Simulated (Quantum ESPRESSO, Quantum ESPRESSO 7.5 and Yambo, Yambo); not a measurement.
# Converging GW for BP (honeycomb monolayer) in Yambo

What does each rung of G0W0 on BP (honeycomb monolayer) buy?

Main program and level: Quantum ESPRESSO 7.5 and Yambo 5.3.0; PBE and many-body steps on it, plane waves.

## 1. Set-up

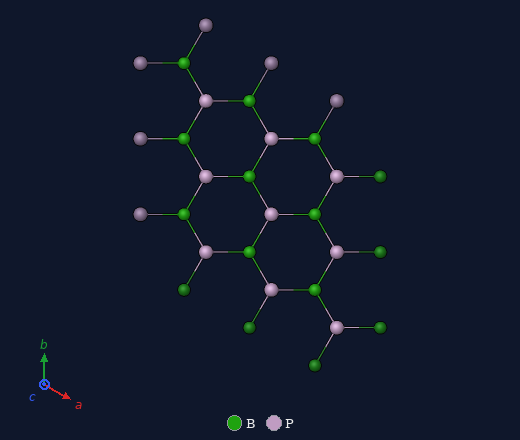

Start, viewed from above; boron green, phosphorus pink. 3×3×1 cells are drawn. Some periodic images of atoms are drawn too.

The cell holds 2 atoms: 1 B and 1 P. Cell: a = 3.213 Å, b = 3.213 Å, c = 14.000 Å, α = 90.0°, β = 90.0°, γ = 120.0°. Vacuum lies along c.

The structure was relaxed with PBE. The runs that relaxed it are not among those shown.

## 2. Empty states on the mesh, 12×12×1 mesh, 170 bands

This step: Quantum ESPRESSO 7.5; DFT, PBE, plane waves, norm-conserving pseudopotentials.

The sums over transitions need many empty states on a uniform mesh; this step solves for them.

Contents of pw.in:

```
&control
  calculation = 'nscf'
  prefix = 'x'
  outdir = 'o'
  pseudo_dir = 'pseudo'
/
&system
  ibrav = 0
  nat = 2
  ntyp = 2
  ecutwfc = 68.0
  nbnd = 170
  force_symmorphic = .true.
/
&electrons
  conv_thr = 1e-9
  electron_maxstep = 80
  diago_full_acc = .true.
  diago_thr_init = 5e-6
/
ATOMIC_SPECIES
  B 10.81 B.upf
  P 30.974 P.upf
CELL_PARAMETERS angstrom
  3.2129855102 -0.0000000000 0.0000000000
  -1.6064927551 2.7825270738 0.0000000000
  0.0000000000 0.0000000000 14.0000000000
ATOMIC_POSITIONS crystal
  B 0.3333333333 0.6666666667 0.5000000000
  P 0.6666666667 0.3333333333 0.5000000000
K_POINTS automatic
  12 12 1 0 0 0
```

Run with:

```console
$ OMP_NUM_THREADS=1 mpirun -n 4 pw.x -nk 4 -in pw.in > pw.out
```

The log of the run:

```text
Program PWSCF v.7.5 starts

     This program is part of the open-source Quantum ESPRESSO suite
     for quantum simulation of materials; please cite
         "P. Giannozzi et al., J. Phys.:Condens. Matter 21 395502 (2009);
         "P. Giannozzi et al., J. Phys.:Condens. Matter 29 465901 (2017);
         "P. Giannozzi et al., J. Chem. Phys. 152 154105 (2020);
     in publications or presentations arising from this work. More details at

     Atomic positions and unit cell read from directory:
     o/x.save/

     Message from routine setup:
[...]
k = 0.0000 0.1925 0.0000 (  7968 PWs)   bands (ev):

[...]
34.5393  35.2518  35.7065  35.8499  36.7929  36.8315  37.7640  38.5650
     [... 10 further rows ...]
    67.0693  67.1713  67.4561  67.8420  68.2705  68.2724  68.6397  69.0926
    69.1103  69.1436

          k = 0.0000 0.2887 0.0000 (  8002 PWs)   bands (ev):

     [... further k-points ...]

     highest occupied, lowest unoccupied level (ev):    -2.4907   -1.5921

     XML data file, pseudopotentials, collected wavefunctions

=------------------------------------------------------------------------------=
   JOB DONE.
=------------------------------------------------------------------------------=
```

Wall time 57 s (4 MPI ranks of Arm Neoverse V1, shared host); peak memory 0.68 GiB.

This step gave:

| Quantity | Value |
| --- | --- |
| gap | 0.8986 eV |
| k of the valence top | 0.3333, 0.3333, 0 |
| k of the conduction bottom | 0.3333, 0.3333, 0 |
| least direct gap | 0.8986 eV |
| k points computed | 19 |
| lowest point of the top converged band, above the valence top | 68.7837 eV |

On this mesh the gap is 0.899 eV.

The density comes from a self-consistent run that is not shown.

## 3. Conversion and set-up

This step: Yambo 5.3.0; conversion and set-up on PBE, plane waves, norm-conserving pseudopotentials.

The states are converted to the many-body program's format and the q mesh is built.

Run with:

```console
$ (cd o/x.save; p2y > p2y.log; mv SAVE ../..); yambo > setup.log
```

The log of the run:

```text
 Yambo, version 5.3.0

 [02] CORE Variables Setup
 =========================

  [02.01] Unit cells
  ==================

  Cell kind             :  HCP
  Atoms in the cell     :  B  P
  number of B  atoms    :  1
  number of P  atoms    :  1

  List of atomic masses
  Mass of B     :  10.81000
  Mass of P     :  30.97400

  List of atomic coordinates    : [cc]
  B1       : -0.30358E-09   3.5055       13.228      order 1
  P1       :   3.03583   1.75274  13.22808  order 2

  Alat factors          :   6.07166   5.25821  26.45617 [a.u.]
  Direct lattice volume :  844.6423 [a.u.]
[...]
rlu = crystal or reduced units; cc = cartesian coordinates; iku = interal k-units

 Q [ 1]         [rlu]:  0.000000  0.000000  0.000000
 Q [ 2]         [rlu]: -0.62780E-18  0.83333E-01   0.0000
 Q [ 3]         [rlu]: -0.12556E-17  0.16667       0.0000
[...]
Q [ 8]         [rlu]:  0.083333  0.083333  0.000000
 Q [ 9]         [rlu]:  0.083333  0.166667  0.000000
 Q [10]         [rlu]:  0.083333  0.250000  0.000000
     [... 7 further rows ...]
 Q [18]         [rlu]:  0.250000  0.333333  0.000000
 Q [19]         [rlu]:  0.333333  0.333333  0.000000

  [03.01] X indexes
  =================

   [03.01.01] Sigma indexes
   ========================

 [06] Game Over & Game summary
```

## 4. 38 bands, 95.2 eV

G0W0 replaces the xc potential by the self-energy, built once from these orbitals. Only a window of levels is corrected, while the sums run over the empty bands that the input names.

This step: G0W0 on PBE, plane waves, norm-conserving pseudopotentials.

Contents of gw1.in:

```
HF_and_locXC
gw0
dyson
ppa
em1d
rim_cut
rim_w
RandQpts= 3000000
RandGvec= 100 RL
CUTGeo= "slab z"
RandGvecW= 9 RL
EXXRLvcs= 68 Ry
VXCRLvcs= 272 Ry
Chimod= "HARTREE"
% BndsRnXp
 1 | 38 |
%
NGsBlkXp= 7 Ry
% LongDrXp
 1 | 1 | 0 |
%
% GbndRnge
 1 | 38 |
%
DysSolver= "n"
ExtendOut
PPAPntXp= 27.21138 eV
% QPkrange
 19 | 19 | 3 | 6 |
 1 | 1 | 3 | 6 |
%
```

Run with:

```console
$ OMP_NUM_THREADS=1 mpirun -n 4 yambo -F gw1.in -J gw1 -C gw1 > gw1.log
```

The log of the run:

```text
 Yambo, version 5.3.0

 [02] CORE Variables Setup
 =========================

  [... cell, symmetries and grids as in the set-up ...]

  [02.05] Energies & Occupations
  ==============================

  [X] === General ===
  [X] Electronic Temperature                        :  0.000000  0.000000 [eV K]
  [X] Bosonic    Temperature                        :  0.000000  0.000000 [eV K]
  [X] Finite Temperature mode                       : no
  [X] El. density                                   :  0.63917E+23 [cm-3]
  [X] Fermi Level                                   : -2.490659 [eV]

  [X] === Gaps and Widths ===
  [X] Conduction Band Min                           :  0.898579 [eV]
  [X] Valence Band Max                              :  0.000000 [eV]
  [X] Filled Bands                                  :   4
  [X] Empty Bands                                   :    5  170
  [X] Direct Gap                                    :  0.898579 [eV]
  [X] Direct Gap localized at k                     :  19
  [X] Indirect Gap                                  :  0.898579 [eV]
  [X] Indirect Gap between kpts                     :  19  19
  [X] Last valence band width                       :  2.917401 [eV]
  [X] 1st conduction band width                     :  3.651641 [eV]

 [03] Transferred momenta grid and indexing
 ==========================================

 IBZ Q-points                                      :  19
 BZ  Q-points                                      :  144

 K/Q-points units:
 rlu = crystal or reduced units; cc = cartesian coordinates; iku = interal k-units

 Q [ 1]         [rlu]:  0.000000  0.000000  0.000000
 Q [ 2]         [rlu]: -0.62780E-18  0.83333E-01   0.0000
 Q [ 3]         [rlu]: -0.12556E-17  0.16667       0.0000
 Q [ 4]         [rlu]: -0.18834E-17  0.25000       0.0000
 Q [ 5]         [rlu]: -0.25112E-17  0.33333       0.0000
 Q [ 6]         [rlu]: -0.31390E-17  0.41667       0.0000
 Q [ 7]         [rlu]:  0.37668E-17 -0.50000       0.0000
 Q [ 8]         [rlu]:  0.083333  0.083333  0.000000
 Q [ 9]         [rlu]:  0.083333  0.166667  0.000000
 Q [10]         [rlu]:  0.083333  0.250000  0.000000
     [... 7 further rows ...]
 Q [18]         [rlu]:  0.250000  0.333333  0.000000
 Q [19]         [rlu]:  0.333333  0.333333  0.000000

 [04] Coloumb potential Random Integration (RIM)
 ===============================================

 Performing RIM of v_slab

  [04.01] RIM initialization
  ==========================

  * Diagonal components only detected *

  8 x (sBL volume)        :  0.016315 [a.u.]
  sBZ random points       :  3000000
  Points outside the sBZ  :  24001124
  RL volume               :  0.293675 [a.u.]
  Integrated volume       :  0.293661 [a.u.]

  [04.02] RIM integrals
  =====================

  Gamma point sphere radius             :  0.023381 [a.u.]
  Points outside the sphere             :  2398760
  [Int_sBZ(q=0) 1/q^2]*(Vol_sBZ)^(-1/3) =:  6.912708
                                 should be <:  7.795600

  Summary of Coulomb integrals for non-metallic bands |Q|[au] RIM/Bare

  Q [1] 0.100000E-4 0.886745 * Q [2] 0.099577 0.785437
  Q [8] 0.172473 0.925976 * Q [3] 0.199155 0.951578
  Q [9] 0.263457 0.985185 * Q [4] 0.298732 0.993833
  Q [13] 0.344946 0.999913 * Q [10] 0.359031 1.000986
  Q [5] 0.398309 1.002882 * Q [14] 0.434047 1.003669
  Q [11] 0.456321 1.003866 * Q [6] 0.497887 1.003917
  Q [17] 0.517419 1.003867 * Q [15] 0.526914 1.003811
  Q [12] 0.554423 1.003640 * Q [7] 0.597464 1.003522
  Q [18] 0.605705 1.003277 * Q [16] 0.621860 1.003148
  Q [19] 0.689892 1.002667
  Non-periodic chartesian directions : none
  Optical renormalization            :  26.45617 [au]
  Polarizability dimension           : length

 [05] Coloumb potential CutOffslab
 =================================

 Cut directionsZ
 Slab Cutoff:Z
 Symmetry test passed : yes

 [WARNING] [Xp] User bands 1-38 break level degeneracy

 [06] Dipoles
 ============

  [06.01] Setup: observables and procedures
  =========================================

[...]
<3|nlXC|3> = -16.45009 -0.11291E-16 <3|lXC|3> = -12.01368  0.27099E-30
 <4|nlXC|4> = -11.73466  0.39986E-17 <4|lXC|4> = -10.93654  0.35403E-16
 <5|nlXC|5> = -7.450331 -0.11739E-17 <5|lXC|5> = -10.58602  0.47204E-16
 <6|nlXC|6> = -3.305105  0.33346E-18 <6|lXC|6> = -7.644392 -0.94408E-16

  [08.01] Hartree-Fock occupations report
  =======================================

  [Hartree-Fock] === General ===
  [Hartree-Fock] Electronic Temperature             :  0.000000  0.000000 [eV K]
  [Hartree-Fock] Bosonic    Temperature             :  0.000000  0.000000 [eV K]
  [Hartree-Fock] Finite Temperature mode            : no
  [Hartree-Fock] El. density                        :  0.63917E+23 [cm-3]
  [Hartree-Fock] Fermi Level                        : -2.490659 [eV]

  [Hartree-Fock] === Gaps and Widths ===
  [Hartree-Fock] Conduction Band Min                :  1.352790 [eV]
  [Hartree-Fock] Valence Band Max                   : -0.491525 [eV]
  [Hartree-Fock] Filled Bands                       :   4
  [Hartree-Fock] Empty Bands                        :    5  170
  [Hartree-Fock] Direct Gap                         :  1.844315 [eV]
  [Hartree-Fock] Direct Gap localized at k          :  18
  [Hartree-Fock] Indirect Gap                       :  1.844315 [eV]
  [Hartree-Fock] Indirect Gap between kpts          :  18  18
  [Hartree-Fock] Last valence band width            :  3.864710 [eV]
  [Hartree-Fock] 1st conduction band width          :  4.911260 [eV]

 [09] Dyson equation: Newton solver
 ==================================

  [09.01] RIM-W interpolation
  ===========================

  [WARNING] RIM-W works only for 2D semiconductors with slab cutoff
  Found compatible q grid: 2D
  q_min[ 1 ]:  0.83333E-01  0.73391E-12   0.0000     [rlu]
   0.083333  0.041667  0.000000 [iku]
  q_min[ 2 ]:  0.62780E-18  0.83333E-01   0.0000     [rlu]
   0.62780E-18  0.83333E-01   0.0000     [iku]
  G-vectors :   9
  G-vectors loaded:   63
  Number of interpolated frequencies:  2

  Evaluating coefficients q = 0
  Evaluating coefficients q = 0

  [09.02] RIM-W integrals
  =======================

  8 x (sBL volume)        :  0.016315 [a.u.]
  sBZ random points       :  3000000
  Points outside the sBZ  :  24001124
  RL volume               :  0.293675 [a.u.]
  Integrated volume       :  0.293661 [a.u.]

  [09.03] RIM integrals
  =====================

  Comparison between head Wc = W - v averages: < Wc > [au] RIM-W/RIM

   < -Wc [Q = 1] > 0.194862E-1 0.291818E-4 * < -Wc [Q = 2] > 0.004500 0.004431
   < -Wc [Q = 3] > 0.001051 0.001037 * < -Wc [Q = 4] > 0.385177E-3 0.381491E-3
   < -Wc [Q = 5] > 0.179361E-3 0.178209E-3 * < -Wc [Q = 6] > 0.969570E-4 0.965114E-4
   < -Wc [Q = 7] > 0.578216E-4 0.576140E-4 * < -Wc [Q = 8] > 0.001461 0.001438
   < -Wc [Q = 9] > 0.529155E-3 0.523167E-3 * < -Wc [Q = 10] > 0.236516E-3 0.234758E-3
   < -Wc [Q = 11] > 0.123452E-3 0.122829E-3 * < -Wc [Q = 12] > 0.716586E-4 0.713914E-4
   < -Wc [Q = 13] > 0.261929E-3 0.259740E-3 * < -Wc [Q = 14] > 0.141007E-3 0.140204E-3
   < -Wc [Q = 15] > 0.826681E-4 0.823472E-4 * < -Wc [Q = 16] > 0.517801E-4 0.516366E-4
   < -Wc [Q = 17] > 0.867615E-4 0.863931E-4 * < -Wc [Q = 18] > 0.558384E-4 0.556768E-4
   < -Wc [Q = 19] > 0.384936E-4 0.384161E-4

  Comparison between head Wc = W - v averages: < Wc > [au] RIM-W/RIM

   < -Wc [G = 1,G`=0] > 0.194862E-1 0.291818E-4 * < -Wc [G = 2,G`=0] >-0.775854E-3  0.00000
   < -Wc [G = 3,G`=0] >-0.775854E-3  0.00000 * < -Wc [G = 4,G`=0] > 0.320789E-4  0.00000
   < -Wc [G = 5,G`=0] > 0.320789E-4  0.00000 * < -Wc [G = 6,G`=0] >-0.135345E-4  0.00000
   < -Wc [G = 7,G`=0] >-0.135345E-4  0.00000 * < -Wc [G = 8,G`=0] >-0.201739E-5  0.00000
   < -Wc [G = 9,G`=0] >-0.201739E-5  0.00000

 [10] G0W0 (W PPA)
 =================

 [  GW  ] Bands range     :    1   38
 [GW/PPA] G damping       :  0.100000 [eV]

 QP @ state[ 1 ] K range:  1  1
 QP @ state[ 1 ] b range:   3   6
 QP @ state[ 2 ] K range:  19  19
 QP @ state[ 2 ] b range:   3   6

  Sc/G bands                                       :    1   38
  Sc/G damping                                     :  0.100000 ev
  Sc bands terminator                              : no
  Sx RL components                                 :   7923

  QP @ state[ 1 ] K range                          :  1  1
  QP @ state[ 1 ] b range                          :   3   6
  QP @ state[ 2 ] K range                          :  19  19
  QP @ state[ 2 ] b range                          :   3   6
  GF energies kind                                 : Perdew, Burke & Ernzerhof(X)+Perdew, Burke & Ernzerhof(C)
  GF WF`s kind                                     : Perdew, Burke & Ernzerhof(X)+Perdew, Burke & Ernzerhof(C)
  Xs energies kind                                 : Perdew, Burke & Ernzerhof(X)+Perdew, Burke & Ernzerhof(C)
  Xs WF`s kind                                     : Perdew, Burke & Ernzerhof(X)+Perdew, Burke & Ernzerhof(C)

 [14] Game Over & Game summary
```

Hardware: 4 MPI ranks.

This step gave:

```
G0W0 gap on the points computed              : 1.940 eV
starting gap on the mesh                     : 0.8986 eV
k of the valence top                         : 0.3333, 0.3333, 0
k of the conduction bottom                   : 0.3333, 0.3333, 0
least direct G0W0 gap on the computed points : 1.940 eV
Z at the valence top                         : 0.7357
Z at the conduction bottom                   : 0.7377
```

The gap on the mesh goes from 0.90 eV to 1.94 eV, a correction of +1.04 eV.

(Continued in part 2 of 2.)

[Paths, hosts, dates, memory and timing lines, banners, echoed tables and standing remarks are left out of the program output.]

[Logs are printed without paths, hosts, clocks, repeated set-up lines and the standing remarks that a program may print on its own settings, such as how far it seeks lower states.]

[Runs of the session that timed out or met a known fault of the program may be left out.]

[Hosts, paths, dates, database ids (printed as entryN), source tags and the programs' standing remarks are cut or masked in the printed files.]
